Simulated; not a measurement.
# BeW3N: from a guess to a relaxed structure

The task: take a trial cell of BeW3N to zero force and stress.

Method: DFT PBE, scalar-relativistic, plane waves, PAW.

1 further run of the same task is left out (for a known fault of the program).

### 1 The structure to begin with

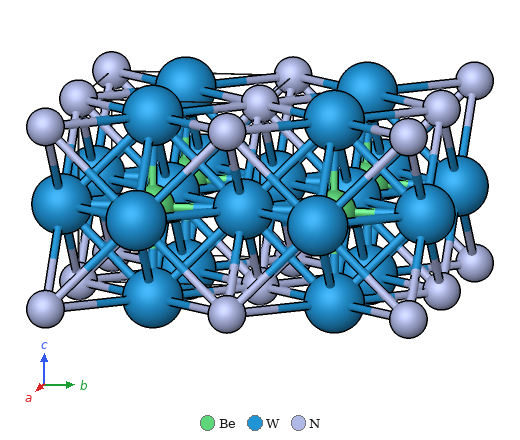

Start, viewed slightly off an axis; beryllium green, tungsten blue, nitrogen light blue. 2×2×1 cells are drawn. Atoms on the faces are drawn again on the opposite ones.

Structure file:

```cif
data_structure
_symmetry_space_group_name_H-M 'P 1'
_symmetry_Int_Tables_number 1
_cell_length_a 3.8321
_cell_length_b 3.8321
_cell_length_c 3.8321
_cell_angle_alpha 90.000
_cell_angle_beta 90.000
_cell_angle_gamma 90.000
_cell_volume 56.27
loop_
_atom_site_label
_atom_site_type_symbol
_atom_site_fract_x
_atom_site_fract_y
_atom_site_fract_z
_atom_site_occupancy
Be1 Be 0.50000 0.50000 0.50000 1
W1 W 0.50000 0.50000 0.00000 1
W2 W 0.00000 0.50000 0.50000 1
W3 W 0.50000 0.00000 0.50000 1
N1 N 0.00000 0.00000 0.00000 1
```

Recipe of the guess: species swapped into a database cell of NaMgF3 (Pm-3m, No. 221), with N on the Na sites, Be on the Mg sites and W on the F sites. The dimensions are guesses.

### 2 The guess as it stands, on a coarse mesh

input.yaml reads:

```yaml
crystal:
  lattice:
    - [3.83206927, 0.0, 0.0]
    - [0.0, 3.83206927, 0.0]
    - [0.0, 0.0, 3.83206927]
  atoms:
    - { symbol: Be, position: [0.5, 0.5, 0.5] }
    - { symbol: W, position: [0.5, 0.5, 0.0] }
    - { symbol: W, position: [0.0, 0.5, 0.5] }
    - { symbol: W, position: [0.5, 0.0, 0.5] }
    - { symbol: "N", position: [0.0, 0.0, 0.0] }
basis:
  ecutwfc: 420
kpoints:
  mp_grid: { grid: [4, 4, 4] }
hamiltonian:
  xc: pbe
scf:
  occupations: { method: gaussian, width: 0.1 }
  lower_state_search: "off"
output:
  forces: true
  stress: true
  eigenvalues: true
```

Started as:

```bash
$ dft run input.yaml --threads 1 --pin off --max-ram 2048MiB --backend cpu --events-out ev --progress --plain --runs-dir out
```

The program printed, cut to the lines that bear on the results:

```text
Warning: RAYON_NUM_THREADS=1 ignored (pool sized by the plan → 1); use --threads N
[...]
Pseudopotentials: kind: paw
Pseudopotential: Be, paw, valence charge 2, recommended cutoff 420 eV (normal), Be.paw
Pseudopotential: W, paw, valence charge 14, recommended cutoff 420 eV (normal), W.paw
Pseudopotential: N, paw, valence charge 5, recommended cutoff 420 eV (normal), N.paw
Functional definition: PBE
[...]
Crystal: 5 atoms, lattice volume = 56.273 Å³
Basis set: ecut = 420 eV, 1141 PW (Γ), exchange–correlation on 54×54×54 points (8 copies of the dense FFT grid, shifted against one another)
Bands: 30, of which v1, the nominal top of the filled ones, is band 25 counted from 1 (24 counted from 0)
Symmetry: 48 space group operations
Space group: Pm-3m (ITA 221), of the structure as read, at distance tolerance 3.8e-5 Å
k-points: 10 of 64
[...]
SCF iter   1: F=—  HF=-31617.605194 eV  |F-HF|=—  |Δ(HF+E_count)|=         —  Δρ=2.02e-2  dr2=4.62e-1  ethr=1.77e-3  ⟨swp⟩=5.9  Hψ=1302  notcnv=0
[...]
SCF iter   6: F=-31617.522014 eV  HF=-31617.522014 eV  |F-HF|=6.26e-9  |Δ(HF+E_count)|=   1.23e-7  Δρ=7.17e-6  dr2=1.18e-8  ethr=2.04e-10  ⟨swp⟩=9.3  Hψ=1412  notcnv=0
[...]
SCF converged after 6 iterations
Free energy (F): -31617.522014 eV
[...]
E sigma→0 (E₀):  -31617.511442 eV
Entropy (-TS):   -0.021143 eV (-4.229 meV/atom)
Fermi energy:    21.417794 eV
[...]
--- Forces (eV/Å), atoms counted from 1 ---
  atom   1  Be     0.00000000    -0.00000000    -0.00000000
  atom   2  W      0.00000000     0.00000000    -0.00000000
  atom   3  W      0.00000000     0.00000000    -0.00000000
  atom   4  W     -0.00000000    -0.00000000    -0.00000000
  atom   5  N     -0.00000000     0.00000000    -0.00000000
[...]
--- Stress (GPa, compression-positive) ---
       78.035864      -0.000000       0.000000
       -0.000000      78.035864       0.000000
       -0.000000       0.000000      78.035864
  P = ⅓ Tr σ = 78.0359 GPa (780.359 kbar)
--- Band table (eV; the first three rows and the last of 10) ---
[...]
```

Run time: 0.87 s. Hardware: 1 thread of Intel Xeon Platinum 8488C (Sapphire Rapids), shared host; peak memory 0.36 GiB.

The probe gives pressure 78.0 GPa, largest force 0.00 eV/Å, gap on this mesh none (metal). A cheap, loose relaxation comes first.

### 3 Coarse relaxation

Changes to input.yaml since step 2:

```diff
@@ -24 +24,6 @@
   eigenvalues: true
+relax:
+  adjacent_minimum: "off"
+  f_tol: 0.04
+  max_steps: 70
+  cell: { stress_tol: 0.4 }
```

Started as:

```bash
$ dft run input.yaml --threads 1 --pin off --max-ram 2048MiB --backend cpu --events-out ev --progress --plain --runs-dir out
```

The program printed:

```text
Warning: RAYON_NUM_THREADS=1 ignored (pool sized by the plan → 1); use --threads N
Engine: dft, x86_64-unknown-linux-gnu
Pseudopotentials: kind: paw
Pseudopotential: Be, paw, valence charge 2, recommended cutoff 420 eV (normal), Be.paw
Pseudopotential: W, paw, valence charge 14, recommended cutoff 420 eV (normal), W.paw
Pseudopotential: N, paw, valence charge 5, recommended cutoff 420 eV (normal), N.paw
Functional definition: PBE
  parameter kappa = 0.804
  parameter beta = 0.06672455060314922
  exchange = pbe_x(kappa = kappa, mu = beta*pi^2/3)
  correlation = pbe_c(beta = beta)
Crystal: 5 atoms, lattice volume = 56.273 Å³
Basis set: ecut = 420 eV, 1141 PW (Γ), exchange–correlation on 54×54×54 points (8 copies of the dense FFT grid, shifted against one another)
Bands: 30, of which v1, the nominal top of the filled ones, is band 25 counted from 1 (24 counted from 0)
Symmetry: 48 space group operations
Space group: Pm-3m (ITA 221), of the structure as read, at distance tolerance 3.8e-5 Å
k-points: 10 of 64
Non-local potential: Be, projectors of the file, l = 0: 2, l = 1: 2, l = 2: 1
Non-local potential: W, projectors of the file, l = 0: 3, l = 1: 2, l = 2: 2, l = 3: 1
Non-local potential: N, projectors of the file, l = 0: 2, l = 1: 2, l = 2: 1
PAW form: soft (Blöchl's): semilocal exchange-correlation on the pseudo side does not see the compensation charge
PAW one-centre angular grid: Be, 110 points (default); XC on 64 Gauss nodes
PAW one-centre angular grid: W, 590 points (default); XC on 64 Gauss nodes
PAW one-centre angular grid: N, 110 points (default); XC on 64 Gauss nodes
Initial density: superposition of atomic densities (neutral atoms: chi_scale 0, normalization atom), corrected by the library's trained network
Initial wavefunctions: pseudopotential atomic-orbital guess
Functional: x = pbe(κ = 0.804, μ = 0.2195149727645171), c = pbe(β = 0.06672455060314922)
SCF iter   1: F=—  HF=-31617.605194 eV  |F-HF|=—  |Δ(HF+E_count)|=         —  Δρ=2.02e-2  dr2=4.62e-1  ethr=1.77e-3  ⟨swp⟩=5.9  Hψ=1302  notcnv=0
preconditioner: auto → Resta (q_TF=auto, 2.666 Å⁻¹)  ε∞=16.1  [insulator: Δε(μ)=0.150 eV  Ē_g=6.367 eV  σ=0.100 eV  W_gap=0.69  n_scr=18 (ndim 8)  ℏωp=24.8 eV  f_vac=0.000  D(μ)=2.36/eV (n_scr^D=18)  ε∞_Penn≈16.1]
SCF iter   2: F=—  HF=-31617.544936 eV  |F-HF|=—  |Δ(HF+E_count)|=   6.03e-2  Δρ=9.33e-3  dr2=1.12e-1  ethr=9.43e-4  ⟨swp⟩=1.8  Hψ=395  notcnv=0  defer=3
SCF iter   3: F=—  HF=-31617.522698 eV  |F-HF|=—  |Δ(HF+E_count)|=   2.22e-2  Δρ=1.65e-3  dr2=2.18e-3  ethr=2.28e-4  ⟨swp⟩=2.0  Hψ=380  notcnv=0  defer=3
SCF iter   4: F=—  HF=-31617.522092 eV  |F-HF|=—  |Δ(HF+E_count)|=   6.06e-4  Δρ=2.94e-4  dr2=2.79e-5  ethr=4.45e-6  ⟨swp⟩=2.1  Hψ=455  notcnv=0  defer=4
SCF iter   5: F=—  HF=-31617.522014 eV  |F-HF|=—  |Δ(HF+E_count)|=   7.85e-5  Δρ=3.87e-5  dr2=5.65e-7  ethr=5.69e-8  ⟨swp⟩=2.4  Hψ=473  notcnv=0  defer=7
SCF iter   6: F=-31617.522014 eV  HF=-31617.522014 eV  |F-HF|=6.26e-9  |Δ(HF+E_count)|=   1.23e-7  Δρ=7.17e-6  dr2=1.18e-8  ethr=2.04e-10  ⟨swp⟩=9.3  Hψ=1412  notcnv=0
SCF 1 converged in 6 iterations: F = -31617.522014 eV  dr2 = 1.18e-8
relax step   1: F+E_penalty+E_count = -31617.52201371 eV  Δ(F+E_penalty+E_count) = +0.000e0 eV  max|allowed force component| = 2.927e-29 eV/Å  Δτ_max = 0.0000 Å  P = +78.036 GPa  Ω = 56.273 Å³  (6 SCF iters, dr2 threshold 1.00e-7 eV, accepted)
Crystal: 5 atoms, lattice volume = 64.911 Å³
Basis set: ecut = 420 eV, 1309 PW (Γ), exchange–correlation on 54×54×54 points (8 copies of the dense FFT grid, shifted against one another)
Initial density: handed on by an earlier stage of this run
Initial wavefunctions: those handed on with the density
SCF iter   1: F=—  HF=-31620.593920 eV  |F-HF|=—  |Δ(HF+E_count)|=         —  Δρ=3.20e-2  dr2=1.80e0  ethr=3.10e-3  ⟨swp⟩=7.5  Hψ=1342  notcnv=0
preconditioner: auto → Kerker (q_TF=auto, 2.603 Å⁻¹)  [metal: Δε(μ)=0.103 eV  Ē_g=5.593 eV  σ=0.100 eV  W_gap=0.50  n_scr=18 (ndim 8)  ℏωp=23.0 eV  f_vac=0.000  D(μ)=5.09/eV (n_scr^D=56)]
SCF iter   2: F=—  HF=-31620.360079 eV  |F-HF|=—  |Δ(HF+E_count)|=   2.34e-1  Δρ=1.70e-2  dr2=6.01e-1  ethr=3.10e-3  ⟨swp⟩=1.2  Hψ=382  notcnv=0
preconditioner: auto → Resta (q_TF=auto, 2.603 Å⁻¹)  ε∞=18.0  [insulator: Δε(μ)=0.120 eV  Ē_g=5.597 eV  σ=0.100 eV  W_gap=0.53  n_scr=18 (ndim 8)  ℏωp=23.0 eV  f_vac=0.000  D(μ)=5.31/eV (n_scr^D=80)  ε∞_Penn≈18.0]
SCF iter   3: F=—  HF=-31620.219025 eV  |F-HF|=—  |Δ(HF+E_count)|=   1.41e-1  Δρ=3.17e-3  dr2=1.18e-2  ethr=1.23e-3  ⟨swp⟩=2.0  Hψ=419  notcnv=0  defer=2
SCF iter   4: F=—  HF=-31620.215440 eV  |F-HF|=—  |Δ(HF+E_count)|=   3.58e-3  Δρ=6.70e-4  dr2=2.08e-4  ethr=2.41e-5  ⟨swp⟩=2.0  Hψ=521  notcnv=0  defer=4
SCF iter   5: F=—  HF=-31620.215281 eV  |F-HF|=—  |Δ(HF+E_count)|=   1.59e-4  Δρ=1.09e-4  dr2=5.83e-6  ethr=4.24e-7  ⟨swp⟩=2.7  Hψ=458  notcnv=0  defer=4
SCF iter   6: F=-31620.215282 eV  HF=-31620.215282 eV  |F-HF|=4.39e-8  |Δ(HF+E_count)|=   1.34e-7  Δρ=1.97e-5  dr2=1.46e-7  ethr=1.02e-9  ⟨swp⟩=8.8  Hψ=1395  notcnv=0
SCF 2 converged in 6 iterations: F = -31620.215282 eV  dr2 = 1.46e-7
relax step   2: F+E_penalty+E_count = -31620.21528167 eV  Δ(F+E_penalty+E_count) = -2.693e0 eV  max|allowed force component| = 3.852e-30 eV/Å  Δτ_max = 0.0000 Å  P = +26.908 GPa  Ω = 64.911 Å³  energy of the carried Pulay correction = -1.064e-2 eV  (6 SCF iters, dr2 threshold 5.00e-7 eV, accepted)
Crystal: 5 atoms, lattice volume = 70.600 Å³
Basis set: ecut = 420 eV, 1357 PW (Γ), exchange–correlation on 54×54×54 points (8 copies of the dense FFT grid, shifted against one another)
iter 1 solved again at ethr=1.24e-3 eV; its pass at ethr=3.10e-3 eV (dr2=6.08e-1 eV) is discarded
SCF iter   1: F=—  HF=-31620.889662 eV  |F-HF|=—  |Δ(HF+E_count)|=         —  Δρ=1.76e-2  dr2=6.10e-1  ethr=1.24e-3  ⟨swp⟩=1.0  Hψ=1504  notcnv=0
preconditioner: auto → Resta (q_TF=auto, 2.567 Å⁻¹)  ε∞=19.2  [insulator: Δε(μ)=0.108 eV  Ē_g=5.179 eV  σ=0.100 eV  W_gap=0.55  n_scr=18 (ndim 8)  ℏωp=22.1 eV  f_vac=0.000  D(μ)=6.19/eV (n_scr^D=80)  ε∞_Penn≈19.2]
SCF iter   2: F=—  HF=-31620.805239 eV  |F-HF|=—  |Δ(HF+E_count)|=   8.44e-2  Δρ=8.44e-3  dr2=1.68e-1  ethr=1.24e-3  ⟨swp⟩=1.4  Hψ=312  notcnv=0
preconditioner: auto → Kerker (q_TF=auto, 2.567 Å⁻¹)  [metal: Δε(μ)=0.054 eV  Ē_g=5.183 eV  σ=0.100 eV  W_gap=0.30  n_scr=18 (ndim 8)  ℏωp=22.1 eV  f_vac=0.000  D(μ)=6.57/eV (n_scr^D=80)]
SCF iter   3: F=—  HF=-31620.767699 eV  |F-HF|=—  |Δ(HF+E_count)|=   3.75e-2  Δρ=1.63e-3  dr2=3.20e-3  ethr=3.43e-4  ⟨swp⟩=2.0  Hψ=415  notcnv=0
SCF iter   4: F=—  HF=-31620.766851 eV  |F-HF|=—  |Δ(HF+E_count)|=   8.48e-4  Δρ=3.61e-4  dr2=7.46e-5  ethr=6.53e-6  ⟨swp⟩=2.0  Hψ=461  notcnv=0
SCF iter   5: F=—  HF=-31620.766531 eV  |F-HF|=—  |Δ(HF+E_count)|=   3.20e-4  Δρ=4.56e-5  dr2=9.10e-7  ethr=1.52e-7  ⟨swp⟩=2.1  Hψ=411  notcnv=0
SCF iter   6: F=-31620.766531 eV  HF=-31620.766531 eV  |F-HF|=8.04e-10  |Δ(HF+E_count)|=   4.32e-7  Δρ=9.50e-6  dr2=5.08e-8  ethr=1.02e-9  ⟨swp⟩=7.2  Hψ=1225  notcnv=0
SCF 3 converged in 6 iterations: F = -31620.766531 eV  dr2 = 5.08e-8
relax step   3: F+E_penalty+E_count = -31620.76653115 eV  Δ(F+E_penalty+E_count) = -5.512e-1 eV  max|allowed force component| = 7.580e-30 eV/Å  Δτ_max = 0.0000 Å  P = +5.830 GPa  Ω = 70.600 Å³  energy of the carried Pulay correction = -1.686e-2 eV  (6 SCF iters, dr2 threshold 5.00e-7 eV, accepted)
[... 12 lines left out ...]
relax step   4: F+E_penalty+E_count = -31620.80037561 eV  Δ(F+E_penalty+E_count) = -3.384e-2 eV  max|allowed force component| = 7.147e-29 eV/Å  Δτ_max = 0.0000 Å  P = +0.784 GPa  Ω = 72.352 Å³  energy of the carried Pulay correction = -1.866e-2 eV  (6 SCF iters, dr2 threshold 5.00e-7 eV, accepted)
[... 12 lines left out ...]
relax step   5: F+E_penalty+E_count = -31620.80079028 eV  Δ(F+E_penalty+E_count) = -4.147e-4 eV  max|allowed force component| = 7.215e-29 eV/Å  Δτ_max = 0.0000 Å  P = +0.000 GPa  Ω = 72.643 Å³  energy of the carried Pulay correction = -1.896e-2 eV  (6 SCF iters, dr2 threshold 5.00e-7 eV, accepted)
[... 11 lines left out ...]
relax step   6: F+E_penalty+E_count = -31620.85207385 eV  Δ(F+E_penalty+E_count) = -5.128e-2 eV  max|allowed force component| = 4.754e-29 eV/Å  Δτ_max = 0.0000 Å  P = +0.773 GPa  Ω = 72.643 Å³  stress off target by 7.73e-1 GPa  SCF on the basis re-selected at this cell (its energy is not comparable with the rows above)  (6 SCF iters)
[... 13 lines left out ...]
relax step   7: F+E_penalty+E_count = -31620.85251259 eV  Δ(F+E_penalty+E_count) = -4.387e-4 eV  max|allowed force component| = 5.575e-30 eV/Å  Δτ_max = 0.0000 Å  P = +0.034 GPa  Ω = 72.932 Å³  energy of the carried Pulay correction = -2.860e-4 eV  (6 SCF iters, dr2 threshold 5.00e-7 eV, accepted)
iter 1 solved again at ethr=7.10e-7 eV; its pass at ethr=3.10e-3 eV (dr2=3.48e-4 eV) is discarded
SCF iter   1: F=—  HF=-31620.852755 eV  |F-HF|=—  |Δ(HF+E_count)|=         —  Δρ=1.64e-5  dr2=6.16e-8  ethr=7.10e-7  ⟨swp⟩=2.8  Hψ=1970  notcnv=0
eigensolver tolerance schedule: the retry pair's looser diagonalisation over-reported the residual by 5647.55 of it (diagonalisation noise at an unbounded share of the residual, at the tolerance the schedule requests for it); recorded, not acted on — ethr = c·dr2/N_el stays at c = 1.0e-1
preconditioner: auto → Kerker (q_TF=auto, 2.553 Å⁻¹)  [metal: Δε(μ)=0.015 eV  Ē_g=5.033 eV  σ=0.100 eV  W_gap=0.08  n_scr=18 (ndim 8)  ℏωp=21.7 eV  f_vac=0.000  D(μ)=7.41/eV (n_scr^D=92)]
SCF iter   2: F=—  HF=-31620.852829 eV  |F-HF|=—  |Δ(HF+E_count)|=   7.45e-5  Δρ=8.13e-6  dr2=9.63e-9  ethr=1.26e-10  ⟨swp⟩=3.2  Hψ=652  notcnv=0
iter 3 did not close the SCF: its close was put off for the readings that it lacked (scf_convergence_deferred on its scf_iter line)
SCF iter   3: F=-31620.852829 eV  HF=-31620.852829 eV  |F-HF|=3.97e-10  |Δ(HF+E_count)|=   1.65e-8  Δρ=1.22e-6  dr2=2.38e-10  ethr=1.96e-11  ⟨swp⟩=2.0  Hψ=422  notcnv=0
iter 4 did not close the SCF: its close was put off for the readings that it lacked (scf_convergence_deferred on its scf_iter line)
SCF iter   4: F=-31620.852829 eV  HF=-31620.852829 eV  |F-HF|=4.73e-11  |Δ(HF+E_count)|=  4.18e-10  Δρ=3.20e-7  dr2=2.27e-11  ethr=1.00e-12  ⟨swp⟩=2.0  Hψ=390  notcnv=0
iter 5 did not close the SCF: its close was put off for the readings that it lacked (scf_convergence_deferred on its scf_iter line)
SCF iter   5: F=-31620.852829 eV  HF=-31620.852829 eV  |F-HF|=7.28e-12  |Δ(HF+E_count)|=  3.64e-11  Δρ=5.74e-8  dr2=2.99e-12  ethr=1.00e-12  ⟨swp⟩=1.0  Hψ=300  notcnv=0
iter 6 did not close the SCF: its close was put off for the readings that it lacked (scf_convergence_deferred on its scf_iter line)
SCF iter   6: F=-31620.852829 eV  HF=-31620.852829 eV  |F-HF|=1.82e-11  |Δ(HF+E_count)|=  7.28e-12  Δρ=1.39e-8  dr2=1.22e-13  ethr=1.00e-12  ⟨swp⟩=1.0  Hψ=300  notcnv=0
SCF iter   7: F=-31620.852829 eV  HF=-31620.852829 eV  |F-HF|=2.18e-11  |Δ(HF+E_count)|=  1.09e-11  Δρ=3.16e-9  dr2=6.62e-15  ethr=1.00e-12  ⟨swp⟩=1.0  Hψ=640  notcnv=0
SCF 8 converged in 7 iterations: F = -31620.852829 eV  dr2 = 6.62e-15
relax step   8: F+E_penalty+E_count = -31620.85282911 eV  Δ(F+E_penalty+E_count) = -3.165e-4 eV  max|allowed force component| = 1.080e-29 eV/Å  Δτ_max = 0.0000 Å  P = +0.034 GPa  Ω = 72.932 Å³  stress off target by 3.39e-2 GPa  SCF on the basis re-selected at this cell (its energy is not comparable with the rows above)  (7 SCF iters)
basis re-selected at this cell: Δ(F+E_penalty+E_count) = -3.165e-4 eV, ΔP = -0.000 GPa vs the last step (what re-selecting the basis moved, of the pressure what is left beyond the Pulay correction that the steps carried, after the strain that the cell walked since its last selection, with what the two solves' SCF thresholds leave and, on support functions, any second-order correction that the steps lacked; it is no measure of the basis error at this ecutwfc). This SCF's stress stands 3.39e-2 GPa from its target on what of the cell is left free (relax.cell.stress_tol is 4.00e-1 GPa) and its largest allowed force component is 1.08e-29 eV/Å (relax.f_tol is 4.00e-2 eV/Å): within both
SCF converged after 7 iterations
Free energy (F): -31620.852829 eV
Harris-Foulkes:  -31620.852829 eV  (|F-HF|=2.18e-11)
Internal energy: -31620.815783 eV  (E = F + TS)
E sigma→0 (E₀):  -31620.834306 eV
Entropy (-TS):   -0.037047 eV (-7.409 meV/atom)
Fermi energy:    15.697756 eV
--- Per-component energies (eV) ---
  E_band       = -461.331185
  E_kinetic    = 1486.591220
  E_local      = -2683.108803  (includes V_loc(G=0)·N_el)
  E_nonlocal   = 60.785265
  E_hartree    = 936.511508
  E_xc         = -873.681757
  E_vxc        = -804.074556  (∫ρ·V_xc dr)
  E_paw        = -25873.638871  (= ΣΔE_a)
  E_vpaw       = -394.547276  (= ΣTr[D̂ρ^β])
  E_aug_tail   = -0.000051  (compensation charges beyond the density's cutoff)
  E_ewald      = -4674.274293
  E_smearing   = -0.037047  (= −TS)
  E_closure    = -0.000000  (closes the sum)
  Σ components = -31620.852829   (vs F -31620.852829, Δ=0.00e0)
--- Forces (eV/Å), atoms counted from 1 ---
  atom   1  Be     0.00000000     0.00000000     0.00000000
  atom   2  W     -0.00000000    -0.00000000    -0.00000000
  atom   3  W      0.00000000     0.00000000     0.00000000
  atom   4  W      0.00000000     0.00000000    -0.00000000
  atom   5  N      0.00000000     0.00000000    -0.00000000
  max |Σ_I F_I| component: 9.27e-30 eV/Å
--- Stress (GPa, compression-positive) ---
        0.033926       0.000000       0.000000
        0.000000       0.033926      -0.000000
        0.000000      -0.000000       0.033926
  P = ⅓ Tr σ = 0.0339 GPa (0.339 kbar)
--- Band table (eV; the first three rows and the last of 10) ---
  k-point 0: bands = ["-58.4196", "-58.3520", "-58.3520", "-22.9484", "-22.9484", "-22.9484", "-22.5762", "-22.5762", "-22.5762", "-22.3806", "-22.3806", "-22.3806", "2.0951", "7.3276", "12.0737", "12.0737", "12.0737", "12.4996", "12.4996", "12.7430", "13.2688", "13.2688", "13.2688", "16.7414", "16.7414", "16.7414", "17.5609", "17.5609", "17.5609", "17.6273"]
  k-point 1: bands = ["-58.4111", "-58.3608", "-58.3520", "-22.9046", "-22.9046", "-22.8668", "-22.5917", "-22.5917", "-22.5801", "-22.4654", "-22.4116", "-22.4116", "2.2474", "7.7797", "11.1610", "12.1378", "12.1378", "12.2475", "13.0588", "13.1905", "13.2451", "13.2451", "14.1203", "15.0903", "16.3217", "16.4371", "16.4371", "17.3111", "17.3111", "17.6544"]
  k-point 2: bands = ["-58.3970", "-58.3751", "-58.3519", "-22.8469", "-22.8469", "-22.6767", "-22.6587", "-22.6223", "-22.6223", "-22.5840", "-22.4412", "-22.4412", "2.4092", "8.3743", "10.9440", "11.6565", "12.1213", "12.1213", "12.4524", "13.4946", "13.4946", "14.3656", "14.5423", "14.9284", "15.4510", "15.4510", "15.8899", "16.8516", "17.7939", "17.8705"]
  k-point 9: bands = ["-58.3749", "-58.3749", "-58.3749", "-23.1539", "-22.8569", "-22.8569", "-22.8569", "-22.3966", "-22.3966", "-22.3935", "-22.3935", "-22.3935", "2.4410", "9.4546", "9.4546", "9.4546", "12.5833", "12.5833", "12.5833", "14.1376", "14.3029", "14.6842", "14.6842", "14.6842", "15.2992", "15.2992", "15.2992", "17.6071", "17.6071", "19.5622"]
--- Relaxed structure (6 steps of the walk, 6 accepted, 2 SCFs on fresh bases) ---
  F+E_penalty+E_count = -31620.85282911 eV   max|allowed force component| = 1.080e-29 eV/Å   (the final SCF, on the basis selected at the relaxed cell)
  cell:  # Å, volume = 72.9321 Å³
    - [4.178043093334848, -2.144603240156203e-33, 1.316052128664611e-33]
    - [-1.1174406031496774e-33, 4.178043093334848, -4.493836536903551e-34]
    - [8.024708101613482e-34, -4.493836536903551e-34, 4.178043093334848]
  atoms:
    - { symbol: Be, position: [0.5, 0.5, 0.5] }
    - { symbol: W, position: [0.5, 0.5, 4.973470049311097e-37] }
    - { symbol: W, position: [-4.6462680724398725e-36, 0.5, 0.5] }
    - { symbol: W, position: [0.5, -1.8585072289736205e-36, 0.5] }
    - { symbol: N, position: [1.0405022866591806e-35, -2.1202688105098225e-36, -8.114609027874236e-37] }
```

Wall time 8.1 s (1 thread of Intel Xeon Platinum 8488C (Sapphire Rapids), shared host); peak memory 0.39 GiB.

Step by step:

```csv
step,energy from step 1 (eV/cell),largest force component (eV/Å),pressure (GPa),volume (Å³)
1,0.0000,0.0000,78.04,56.27
2,-2.6933,0.0000,26.91,64.91
3,-3.2445,0.0000,5.83,70.60
4,-3.2784,0.0000,0.78,72.35
5,-3.2788,0.0000,0.00,72.64
6,-3.3301,0.0000,0.77,72.64
7,-3.3305,0.0000,0.03,72.93
8,-3.3308,0.0000,0.03,72.93
```

Step 1 is the start. Steps 6, 8 each repeat the geometry before them on a plane-wave basis chosen anew, so the energy can jump there without any move.

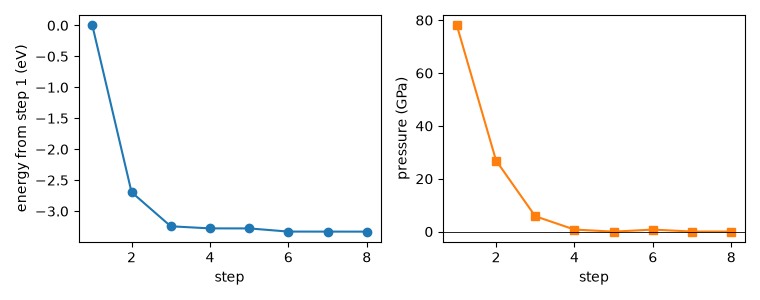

Energy and pressure along the relaxation.

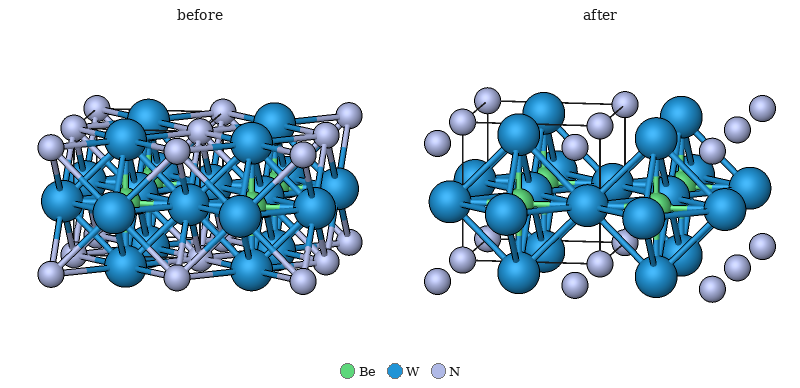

Before and after, at one scale.

|  | before | after | change |
| --- | --- | --- | --- |
| a (Å) | 3.832 | 4.178 | +9.0 % |
| b (Å) | 3.832 | 4.178 | +9.0 % |
| c (Å) | 3.832 | 4.178 | +9.0 % |
| volume (Å³/atom) | 11.25 | 14.59 | +29.6 % |
| shortest distance (Å) | 1.916 | 2.089 | +9.0 % |
| space group (0.01 Å) | Pm-3m | Pm-3m | same |

Forces and stress were held to the start's 48 operations: a distortion of lower symmetry was not tested.

[end of part 1 of 2]
